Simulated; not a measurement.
**Ge_C-Bi_Si in SiC (F-43m), charge 0**

Wanted: the geometry of Ge_C-Bi_Si at charge 0 in SiC (F-43m), and the states that it brings. We take a cell of 54 host atoms with 1 C and 1 Si taken out and 1 Ge and 1 Bi put in.

Calculated with an electronic-structure code; plane-wave PAW DFT, r2SCAN; relaxation and single points of a defect supercell.

## Step 1: Starting point

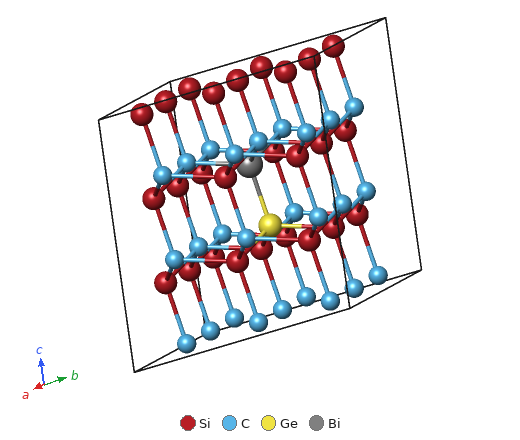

Start, viewed slightly off an axis; silicon red, carbon blue, germanium yellow, bismuth grey.

The cell holds 54 atoms: 26 Si, 26 C, 1 Ge and 1 Bi. Its edges and angles: a = 9.242 Å, b = 9.242 Å, c = 9.242 Å, α = 60.0°, β = 60.0°, γ = 60.0°. It derives from SiC (space group F-43m). Nearest the centre at fractional (0.375, 0.375, 0.542): Ge28 at 0.94 Å, Bi29 at 0.94 Å, Si27 at 2.37 Å, Si33 at 2.37 Å, Si45 at 2.37 Å, C12 at 2.37 Å, C24 at 2.37 Å, C30 at 2.37 Å.

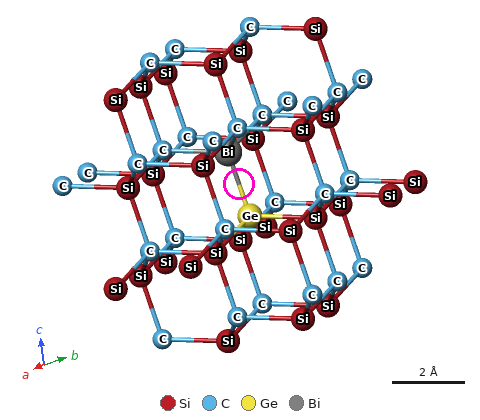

The atoms within 5 Å of the centre. A ring marks the centre wherever it is empty.

As a file:

```xyz
54
Lattice="0.0000 6.5349 6.5349 6.5349 0.0000 6.5349 6.5349 6.5349 0.0000" Properties=species:S:1:pos:R:3 pbc="T T T"
Si    0.0000    0.0000    0.0000
C     1.0891    1.0891    1.0891
Si    2.1783    2.1783    0.0000
C     3.2674    3.2674    1.0891
Si    4.3566    4.3566    0.0000
C     5.4457    5.4457    1.0891
Si    2.1783    0.0000    2.1783
C     3.2674    1.0891    3.2674
Si    4.3566    2.1783    2.1783
C     5.4457    3.2674    3.2674
Si    6.5349    4.3566    2.1783
C     7.6240    5.4457    3.2674
Si    4.3566    0.0000    4.3566
C     5.4457    1.0891    5.4457
Si    6.5349    2.1783    4.3566
C     7.6240    3.2674    5.4457
Si    8.7132    4.3566    4.3566
C     9.8023    5.4457    5.4457
Si    0.0000    2.1783    2.1783
C     1.0891    3.2674    3.2674
Si    2.1783    4.3566    2.1783
C     3.2674    5.4457    3.2674
Si    4.3566    6.5349    2.1783
C     5.4457    7.6240    3.2674
Si    2.1783    2.1783    4.3566
C     3.2674    3.2674    5.4457
Si    4.3566    4.3566    4.3566
Ge    5.4457    5.4457    5.4457
Bi    6.5349    6.5349    4.3566
C     7.6240    7.6240    5.4457
Si    4.3566    2.1783    6.5349
C     5.4457    3.2674    7.6240
Si    6.5349    4.3566    6.5349
C     7.6240    5.4457    7.6240
Si    8.7132    6.5349    6.5349
C     9.8023    7.6240    7.6240
Si    0.0000    4.3566    4.3566
C     1.0891    5.4457    5.4457
Si    2.1783    6.5349    4.3566
C     3.2674    7.6240    5.4457
Si    4.3566    8.7132    4.3566
C     5.4457    9.8023    5.4457
Si    2.1783    4.3566    6.5349
C     3.2674    5.4457    7.6240
Si    4.3566    6.5349    6.5349
C     5.4457    7.6240    7.6240
Si    6.5349    8.7132    6.5349
C     7.6240    9.8023    7.6240
Si    4.3566    4.3566    8.7132
C     5.4457    5.4457    9.8023
Si    6.5349    6.5349    8.7132
C     7.6240    7.6240    9.8023
Si    8.7132    8.7132    8.7132
C     9.8023    9.8023    9.8023
```

Known beforehand: the electronic dielectric constant, 7.06, and the static one, 10.43, computed on the host (DFPT, PBEsol, on the r2SCAN cell), and a cell off the functional's own equilibrium shifts the ionic part.

The cell's shortest repeat is 9.2 Å.

The total moment is held at 1 μB.

## Step 2: Relaxation, r2SCAN

Each atom starts 0.05 Å or so off its site in a random direction: a symmetric start keeps its symmetry, and would miss off-centre moves and Jahn–Teller distortions. Forces are taken on a 2×2×2 shifted mesh. The electron count is odd, so at least one spin is unpaired; this run locks the moment at 1 μB.

q0_M1.relax/input.yaml

```yaml
crystal:
  lattice:
    - [0.0, 2.17829624, 2.17829624]
    - [2.17829624, 0.0, 2.17829624]
    - [2.17829624, 2.17829624, 0.0]
  atoms:
    - { symbol: Si, position: [0.0, 0.0, 0.0] }
    - { symbol: C, position: [0.25, 0.25, 0.25] }
  supercell: [3, 3, 3]
  defects:
    - { substitution: { at: 27, symbol: Ge } }
    - { substitution: { at: 28, symbol: Bi } }
basis:
  ecutwfc: 500
  xc_grid: 2
hamiltonian:
  xc: r2scan
  pseudopotentials: { kind: paw, paw: { folder: soft_1 } }
kpoints:
  mp_grid: { grid: [2, 2, 2], shift: [0.5, 0.5, 0.5] }
magnetization:
  spin_polarized: true
  initial_magnetization: 1
  spin_locking: { lock_magnetization: hard }
scf:
  occupations: { method: fixed }
  max_iter: 80
output:
  forces: true
  charged_corrections:
    epsilon: 7.06
    static_epsilon: 10.43
    defect_position: [0.375, 0.375, 0.541667]
relax:
  f_tol: 0.02
  max_steps: 80
  random_displacement: { amplitude: 0.05, seed: 530 }
checkpoint:
  write: "../q0_M1.relax.run"
  compress: false
  write_wavefunctions: true
  write_every: 100000
```

The run is started by

```sh
$ dft run input.yaml --threads 4 --pin off --max-ram 7536MiB --backend cpu --events-out ev --progress --plain --runs-dir out
```

Numbers of over 12 decimals in the logs are rounded to 6 here.

Log:

```text
[... repeated set-up lines and file paths are left out, and long positions are rounded to six places ...]
Warning: This run holds its total moment fixed (magnetization.spin_locking.lock_magnetization: hard) and mixes its density by anderson or broyden (scf.mixing.algorithm, typed or taken by auto). [...]
Engine: dft, aarch64-unknown-linux-gnu
Pseudopotentials: kind: paw
Pseudopotential: Si, paw, valence charge 4, recommended cutoff 500 eV (meta_gga), soft_1/Si.paw
Pseudopotential: C, paw, valence charge 4, recommended cutoff 500 eV (meta_gga), soft_1/C.paw
Pseudopotential: Ge, paw, valence charge 14, recommended cutoff 500 eV (meta_gga), soft_1/Ge.paw
Pseudopotential: Bi, paw, valence charge 15, recommended cutoff 500 eV (meta_gga), soft_1/Bi.paw
Functional definition: r2SCAN
  parameter k0 = 0.174
  parameter k1 = 0.065
  parameter a1 = 4.9479
  exchange = r2scan_x(k0 = k0, k1 = k1, a1 = a1)
  correlation = r2scan_c
Crystal: 54 atoms, lattice volume = 558.142 Å³
Basis set: ecut = 500 eV, 14163 PW (Γ), exchange–correlation on 144×144×144 points (8 copies of the dense FFT grid, shifted against one another)
Bands: 173, of which v1, the nominal top of the filled ones, is band 119 counted from 1 (118 counted from 0)
Symmetry: 1 space group operations
k-points: 4 of 8 (time reversal used)
Non-local potential: Si, projectors of the file, l = 0: 2, l = 1: 2, l = 2: 1
Non-local potential: C, projectors of the file, l = 0: 2, l = 1: 2, l = 2: 1
Non-local potential: Ge, projectors of the file, l = 0: 2, l = 1: 2, l = 2: 3, l = 3: 1
Non-local potential: Bi, projectors of the file, l = 0: 2, l = 1: 2, l = 2: 2, l = 3: 1
PAW form: soft (Blöchl's): semilocal exchange-correlation on the pseudo side does not see the compensation charge
PAW frozen core: Si, regenerated for the run's functional (the file was generated under x = pbe(κ = 0.804, μ = 0.219515), c = pbe(β = 0.066725))
PAW frozen core: C, regenerated for the run's functional (the file was generated under x = pbe(κ = 0.804, μ = 0.219515), c = pbe(β = 0.066725))
PAW frozen core: Ge, regenerated for the run's functional (the file was generated under x = pbe(κ = 0.804, μ = 0.219515), c = pbe(β = 0.066725))
PAW frozen core: Bi, regenerated for the run's functional (the file was generated under x = pbe(κ = 0.804, μ = 0.219515), c = pbe(β = 0.066725))
PAW one-centre angular grid: Si, 302 points (default); XC on 160 Gauss nodes
PAW one-centre angular grid: C, 302 points (default); XC on 219 of its mesh's 2255 points in the sphere
PAW one-centre angular grid: Ge, 590 points (default); XC on 160 Gauss nodes
PAW one-centre angular grid: Bi, 590 points (default); XC on 160 Gauss nodes
Initial density: superposition of atomic densities (chi_scale 0.1, normalization cell)
Starting moments: Σ|m| = 1 μB on 54 of 54 sites
Initial wavefunctions: pseudopotential atomic-orbital guess
Functional: x = r2scan, c = r2scan; τ floored in thin density (d = 2e-4 eV/Å³)
SCF iter   1: F=—  HF=-39901.880282 eV  |F-HF|=—  |Δ(HF+E_count)|=         —  Δρ=7.26e-2 (↑7.15e-2 ↓7.26e-2)  dr2=1.44e2  dr2_τ=3.77e0  dr2_m=5.12e-3  M=1.000 μB ∫|m|=1.000 μB  β_m=1.20  ethr=3.10e-3  ⟨swp⟩=6.0  Hψ=5693  notcnv=0  defer=407
preconditioner: auto → Resta (q_TF=auto, 2.365 Å⁻¹)  ε∞=3.8  [insulator: Δε(μ)=0.065 eV  Ē_g=13.754 eV  n_scr=136 (ndim 8)  ℏωp=23.2 eV  f_vac=0.000  ε∞_Penn≈3.8]
spin=Collinear: Resta preconditioning applied to the charge; magnetization (m = ρ↑ − ρ↓) channel mixes plain (no charge-response kernel on spin).
SCF iter   2: F=—  HF=-39874.095537 eV  |F-HF|=—  |Δ(HF+E_count)|=    2.78e1  Δρ=4.23e-2 (↑4.22e-2 ↓4.23e-2)  dr2=4.76e1  dr2_τ=1.92e-1  dr2_m=1.25e-4  M=1.000 μB ∫|m|=1.023 μB  β_m=1.20  ethr=3.10e-3  ⟨swp⟩=3.0  Hψ=2380  notcnv=0  defer=416  κ⁻¹=1.0e0(r=1)
SCF iter   3: F=—  HF=-39865.100771 eV  |F-HF|=—  |Δ(HF+E_count)|=    8.99e0  Δρ=1.59e-2 (↑1.59e-2 ↓1.58e-2)  dr2=4.00e0  dr2_τ=1.75e-2  dr2_m=2.97e-4  M=1.000 μB ∫|m|=1.090 μB  β_m=1.20  ethr=3.10e-3  ⟨swp⟩=3.9  Hψ=2648  notcnv=0  defer=414  κ⁻¹=6.2e-2(r=2)
SCF iter   4: F=—  HF=-39865.428349 eV  |F-HF|=—  |Δ(HF+E_count)|=   3.28e-1  Δρ=1.05e-2 (↑1.04e-2 ↓1.05e-2)  dr2=1.43e0  dr2_τ=7.45e-3  dr2_m=1.70e-4  M=1.000 μB ∫|m|=1.073 μB  β_m=1.20  ethr=1.69e-3  ⟨swp⟩=3.0  Hψ=2172  notcnv=0  defer=416  κ⁻¹=3.5e-3(r=3)
SCF iter   5: F=—  HF=-39865.649915 eV  |F-HF|=—  |Δ(HF+E_count)|=   2.22e-1  Δρ=1.27e-3 (↑1.27e-3 ↓1.27e-3)  dr2=2.59e-2  dr2_τ=3.86e-4  dr2_m=3.90e-4  M=1.000 μB ∫|m|=1.033 μB  β_m=1.20  ethr=6.05e-4  ⟨swp⟩=3.8  Hψ=1977  notcnv=0  defer=418  κ⁻¹=8.1e-5(r=4)
SCF iter   6: F=—  HF=-39865.649889 eV  |F-HF|=—  |Δ(HF+E_count)|=   2.63e-5  Δρ=8.17e-4 (↑8.17e-4 ↓7.99e-4)  dr2=1.12e-2  dr2_τ=6.17e-5  dr2_m=3.54e-5  M=1.000 μB ∫|m|=1.038 μB  β_m=1.20  ethr=1.09e-5  ⟨swp⟩=3.0  Hψ=1909  notcnv=0  defer=420  κ⁻¹=6.9e-5(r=5)
SCF iter   7: F=—  HF=-39865.651515 eV  |F-HF|=—  |Δ(HF+E_count)|=   1.63e-3  Δρ=2.97e-4 (↑2.97e-4 ↓2.72e-4)  dr2=1.26e-3  dr2_τ=1.17e-5  dr2_m=3.29e-5  M=1.000 μB ∫|m|=1.046 μB  β_m=1.20  ethr=4.71e-6  ⟨swp⟩=3.0  Hψ=1976  notcnv=0  defer=420  κ⁻¹=9.5e-6(r=6)
SCF iter   8: F=—  HF=-39865.651599 eV  |F-HF|=—  |Δ(HF+E_count)|=   8.35e-5  Δρ=1.98e-4 (↑1.94e-4 ↓1.98e-4)  dr2=5.89e-4  dr2_τ=2.89e-6  dr2_m=5.23e-6  M=1.000 μB ∫|m|=1.041 μB  β_m=1.20  ethr=5.30e-7  ⟨swp⟩=1.8  Hψ=1858  notcnv=0  defer=420  κ⁻¹=2.5e-6(r=7)
SCF iter   9: F=—  HF=-39865.651823 eV  |F-HF|=—  |Δ(HF+E_count)|=   2.24e-4  Δρ=5.81e-5 (↑5.81e-5 ↓5.03e-5)  dr2=3.68e-5  dr2_τ=5.26e-7  dr2_m=2.39e-6  M=1.000 μB ∫|m|=1.038 μB  β_m=1.20  ethr=2.49e-7  ⟨swp⟩=2.1  Hψ=1917  notcnv=0  defer=420  κ⁻¹=4.0e-7(r=8)
SCF iter  10: F=—  HF=-39865.651841 eV  |F-HF|=—  |Δ(HF+E_count)|=   1.90e-5  Δρ=2.65e-5 (↑2.52e-5 ↓2.65e-5)  dr2=1.05e-5  dr2_τ=6.45e-8  dr2_m=1.52e-7  M=1.000 μB ∫|m|=1.039 μB  β_m=1.20  ethr=4.22e-9  ⟨swp⟩=4.6  Hψ=4217  notcnv=0  κ⁻¹=1.9e-7(r=8)
SCF iter  11: F=—  HF=-39865.651840 eV  |F-HF|=—  |Δ(HF+E_count)|=   1.85e-6  Δρ=1.05e-5 (↑1.05e-5 ↓1.04e-5)  dr2=1.67e-6  dr2_τ=1.61e-8  dr2_m=6.59e-8  M=1.000 μB ∫|m|=1.040 μB  β_m=1.20  ethr=4.22e-9  ⟨swp⟩=4.1  Hψ=4073  notcnv=0  κ⁻¹=5.5e-7(r=8)
SCF iter  12: F=-39865.651840 eV  HF=-39865.651840 eV  |F-HF|=2.26e-7  |Δ(HF+E_count)|=   3.23e-7  Δρ=5.06e-6 (↑5.06e-6 ↓4.87e-6)  dr2=3.83e-7  dr2_τ=2.79e-9  dr2_m=6.09e-9  M=1.000 μB ∫|m|=1.040 μB  ethr=7.04e-10  ⟨swp⟩=3.0  Hψ=3294  notcnv=0
SCF 1 converged in 12 iterations: F = -39865.651840 eV  dr2 = 3.83e-7
  greatest PAW one-centre occupation: 0.999 electrons in one spin orbital (limit 2), on the Ge atom at site 27 (counted from 0), in its partial waves of l = 2
[...]
relax step   6: F+E_penalty+E_count = -39879.18878396 eV  Δ(F+E_penalty+E_count) = -2.188e-3 eV  max|allowed force component| = 2.969e-2 eV/Å  Δτ_max = 0.0053 Å  (8 SCF iters, accepted)
SCF iter   1: F=—  HF=-39879.188621 eV  |F-HF|=—  |Δ(HF+E_count)|=         —  Δρ=1.47e-4 (↑1.45e-4 ↓1.47e-4)  dr2=3.99e-4  dr2_τ=1.42e-4  dr2_m=4.16e-6  M=1.000 μB ∫|m|=1.047 μB  β_m=1.20  ethr=3.70e-6  ⟨swp⟩=5.0  Hψ=2787  notcnv=0  defer=420
SCF iter   2: F=—  HF=-39879.188953 eV  |F-HF|=—  |Δ(HF+E_count)|=   3.32e-4  Δρ=1.09e-4 (↑1.09e-4 ↓1.05e-4)  dr2=2.09e-4  dr2_τ=3.37e-7  dr2_m=3.18e-7  M=1.000 μB ∫|m|=1.047 μB  β_m=1.20  ethr=1.68e-7  ⟨swp⟩=2.0  Hψ=2312  notcnv=0  defer=420  κ⁻¹=1.0e0(r=1)
SCF iter   3: F=—  HF=-39879.188946 eV  |F-HF|=—  |Δ(HF+E_count)|=   6.31e-6  Δρ=5.80e-5 (↑5.65e-5 ↓5.80e-5)  dr2=5.71e-5  dr2_τ=1.01e-7  dr2_m=4.08e-8  M=1.000 μB ∫|m|=1.047 μB  β_m=1.20  ethr=8.83e-8  ⟨swp⟩=2.8  Hψ=1798  notcnv=0  defer=406  κ⁻¹=2.2e-1(r=2)
SCF iter   4: F=—  HF=-39879.188701 eV  |F-HF|=—  |Δ(HF+E_count)|=   2.45e-4  Δρ=1.83e-5 (↑1.66e-5 ↓1.83e-5)  dr2=5.46e-6  dr2_τ=1.58e-8  dr2_m=5.09e-8  M=1.000 μB ∫|m|=1.047 μB  β_m=1.20  ethr=2.41e-8  ⟨swp⟩=2.0  Hψ=1686  notcnv=0  defer=384  κ⁻¹=8.0e-3(r=3)
SCF iter   5: F=—  HF=-39879.188703 eV  |F-HF|=—  |Δ(HF+E_count)|=   1.17e-6  Δρ=7.78e-6 (↑7.78e-6 ↓7.30e-6)  dr2=7.75e-7  dr2_τ=3.11e-9  dr2_m=2.22e-8  M=1.000 μB ∫|m|=1.047 μB  β_m=1.20  ethr=2.30e-9  ⟨swp⟩=2.0  Hψ=1852  notcnv=0  defer=384  κ⁻¹=1.7e-3(r=4)
SCF iter   6: F=—  HF=-39879.188703 eV  |F-HF|=—  |Δ(HF+E_count)|=   3.05e-7  Δρ=4.10e-6 (↑4.10e-6 ↓3.72e-6)  dr2=2.12e-7  dr2_τ=8.99e-10  dr2_m=5.01e-9  M=1.000 μB ∫|m|=1.047 μB  β_m=1.20  ethr=3.27e-10  ⟨swp⟩=2.0  Hψ=1678  notcnv=0  defer=384  κ⁻¹=5.9e-4(r=5)
SCF iter   7: F=—  HF=-39879.188703 eV  |F-HF|=—  |Δ(HF+E_count)|=   1.27e-7  Δρ=1.73e-6 (↑1.69e-6 ↓1.73e-6)  dr2=5.13e-8  dr2_τ=1.96e-10  dr2_m=3.16e-10  M=1.000 μB ∫|m|=1.047 μB  β_m=1.20  ethr=4.22e-11  ⟨swp⟩=4.5  Hψ=3995  notcnv=0  κ⁻¹=8.2e-5(r=6)
SCF iter   8: F=-39879.188703 eV  HF=-39879.188703 eV  |F-HF|=3.90e-9  |Δ(HF+E_count)|=   2.03e-8  Δρ=7.24e-7 (↑7.24e-7 ↓6.79e-7)  dr2=8.27e-9  dr2_τ=2.82e-11  dr2_m=7.34e-11  M=1.000 μB ∫|m|=1.047 μB  ethr=2.16e-11  ⟨swp⟩=3.8  Hψ=3211  notcnv=0
SCF 7 converged in 8 iterations: F = -39879.188703 eV  dr2 = 8.27e-9
relax step   7: F+E_penalty+E_count = -39879.18870298 eV  Δ(F+E_penalty+E_count) = +8.098e-5 eV  max|allowed force component| = 1.907e-2 eV/Å  Δτ_max = 0.0075 Å  (8 SCF iters, accepted)
NSCF: frozen V_eff on 4 k-points
the band table was solved once a step of the walk had ended and its energy, with any forces and stress, was formed, with the checks that follow a solve (7901 applications of the Hamiltonian). They found nothing against the state; [...]
iter 1 solved again at ethr=3.47e-12 eV; its pass at ethr=3.10e-3 eV (dr2=8.21e-9 eV) is discarded
SCF iter   1: F=—  HF=-39879.188703 eV  |F-HF|=—  |Δ(HF+E_count)|=         —  Δρ=7.23e-7 (↑7.23e-7 ↓6.78e-7)  dr2=8.23e-9  dr2_τ=2.81e-11  dr2_m=7.27e-11  M=1.000 μB ∫|m|=1.047 μB  β_m=1.20  ethr=3.47e-12  ⟨swp⟩=1.9  Hψ=4563  notcnv=0
SCF iter   2: F=-39879.188703 eV  HF=-39879.188703 eV  |F-HF|=2.66e-9  |Δ(HF+E_count)|=   2.13e-9  Δρ=5.37e-7 (↑5.37e-7 ↓5.30e-7)  dr2=4.94e-9  dr2_τ=1.39e-11  dr2_m=3.20e-12  M=1.000 μB ∫|m|=1.047 μB  ethr=3.47e-12  ⟨swp⟩=2.1  Hψ=2365  notcnv=0
SCF 8 converged in 2 iterations: F = -39879.188703 eV  dr2 = 4.94e-9
NSCF: frozen V_eff on 4 k-points
the band table was solved once a step of the walk had ended and its energy, with any forces and stress, was formed, with the checks that follow a solve (5038 applications of the Hamiltonian). They found nothing against the state; [...]
SCF converged after 2 iterations
Stability not checked: this state was not tested for a lower state beside it, because the mixer in use, unlike msr1, does not test its closes by its own steps (another_mixer; see scf.mixing.algorithm and scf.lower_state_search)
Magnetization: 1.0000 μB (119.0000 up, 118.0000 down)
Absolute magnetization: 1.0487 μB (∫|ρ↑−ρ↓|, with the PAW one-centre terms)
Spin contamination: 0.0017 ħ² per cell (⟨S²⟩ above its minimum at these occupations)
Per-site moments (μB) at R_I (Å): [(0.0040663, 0.777639), (0.00376798, 0.778619), (0.00456168, 0.761774), [... 51 left out ...]
Free energy (F): -39879.188703 eV
Harris-Foulkes:  -39879.188703 eV  (|F-HF|=2.66e-9)
Internal energy: -39879.188703 eV  (E = F + TS)
E sigma→0 (E₀):  -39879.188703 eV
Fermi energy:    12.412651 (↑ 12.537198, ↓ 10.869576) eV
--- Per-component energies (eV) ---
  E_band       = 588.079364
  E_kinetic    = 3881.629067
  E_local      = -6680.914224  (includes V_loc(G=0)·N_el)
  E_nonlocal   = 1782.840267
  E_hartree    = 2801.327393
  E_xc         = -2862.146785
  E_vxc        = -3298.081236  (∫ρ·V_xc dr)
  E_paw        = -28838.196808  (= ΣΔE_a)
  E_vpaw       = -856.254766  (= ΣTr[D̂ρ^β])
  E_aug_tail   = 0.000519  (compensation charges beyond the density's cutoff)
  E_vtau       = 156.204591  (kinetic-family band-sum trace: ∫τ·v_τ [+ j·A + Jᵃ·Aᵃ] dr)
  E_ewald      = -9960.886353
  E_core_change = -2.841781  (= ΣΔE_core)
  E_smearing   = -0.000000  (= −TS)
  E_closure    = 0.000000  (closes the sum)
  Σ components = -39879.188703   (vs F -39879.188703, Δ=0.00e0)
--- Forces (eV/Å), atoms counted from 1 ---
  atom   1  Si    -0.00029182    -0.00134296     0.00300809
  atom   2  C     -0.00225761    -0.00312926     0.00694646
  [... 9 atoms left out ...]
  atom  12  C      0.00554203     0.00314700    -0.01300916
  [... 9 atoms left out ...]
  atom  22  C      0.00144258    -0.00219347    -0.00735011
  [... 1 atom left out ...]
  atom  24  C      0.00287094     0.00834213    -0.01428160
  [... 2 atoms left out ...]
  atom  27  Si     0.01604398     0.01378106     0.00110587
  atom  28  Ge    -0.00660492    -0.00557705     0.01326795
  atom  29  Bi     0.00665492     0.00633023     0.00946215
  atom  30  C     -0.01037593    -0.01081007    -0.00328245
  [... 2 atoms left out ...]
  atom  33  Si     0.00757573    -0.00673528     0.00565234
  [... 7 atoms left out ...]
  atom  41  Si    -0.00044893    -0.01178285     0.00093460
  [... 3 atoms left out ...]
  atom  45  Si    -0.00475809     0.00524899     0.00458230
  [... 9 atoms left out ...]
  max |Σ_I F_I| component: 3.82e-3 eV/Å
--- Band table (eV; the first three rows and the last of 8) ---
  k-point 0 ↑: bands = ["-13.5232", "-13.1984", "-13.1967", "-13.0530", [... 165 left out ...] "18.6618", "18.8987", "19.0898", "19.1145"]
  k-point 1 ↑: bands = ["-13.5232", "-13.1985", "-13.1968", "-13.0529", [... 165 left out ...] "18.7673", "18.8292", "18.8748", "18.9468"]
  [... further k-points left out ...]
--- Relaxed structure (7 steps of the walk, 7 accepted, 0 SCFs on fresh bases) ---
  F+E_penalty+E_count = -39879.18870298 eV   max|allowed force component| = 1.907e-2 eV/Å
  atoms:
    - { symbol: Si, position: [0.000156, -0.001422, 0.000732] }
    - { symbol: C, position: [0.084670, 0.083090, 0.081839] }
    [... 9 atoms left out ...]
    - { symbol: C, position: [0.050555, 0.427063, 0.760891] }
    [... 9 atoms left out ...]
    - { symbol: C, position: [0.417914, 0.074153, 0.418713] }
    [... 1 atom left out ...]
    - { symbol: C, position: [0.428635, 0.048991, 0.760877] }
    [... 2 atoms left out ...]
    - { symbol: Si, position: [0.317187, 0.315588, 0.321734] }
    - { symbol: Ge, position: [0.432491, 0.430886, 0.368474] }
    - { symbol: Bi, position: [0.329443, 0.327871, 0.681161] }
    - { symbol: C, position: [0.428617, 0.427048, 0.762052] }
    [... 2 atoms left out ...]
    - { symbol: Si, position: [0.318345, 0.708150, 0.322357] }
    [... 7 atoms left out ...]
    - { symbol: Si, position: [0.673327, -0.007314, 0.667487] }
    [... 3 atoms left out ...]
    - { symbol: Si, position: [0.709763, 0.316746, 0.322356] }
    [... 9 atoms left out ...]
```

The job ended after 7.3 min (4 threads of Arm Neoverse V2, shared host; peak memory 3.5 GiB; 28 min of CPU time).

(Part 1 of 2 ends here.)

[Logs are printed without paths, hosts, clocks, repeated set-up lines and the standing remarks that a program may print on its own settings, such as how far it seeks lower states.]

[Hosts, paths, dates, database ids (printed as entryN), source tags and the programs' standing remarks are cut or masked in the printed files.]

[A defect's name tells the site on which it was built; relaxed atoms can leave that site.]

[For some hosts the program warned that the k-mesh of the response run may be too coarse for force constants and the static dielectric constant; such warnings are not shown here.]
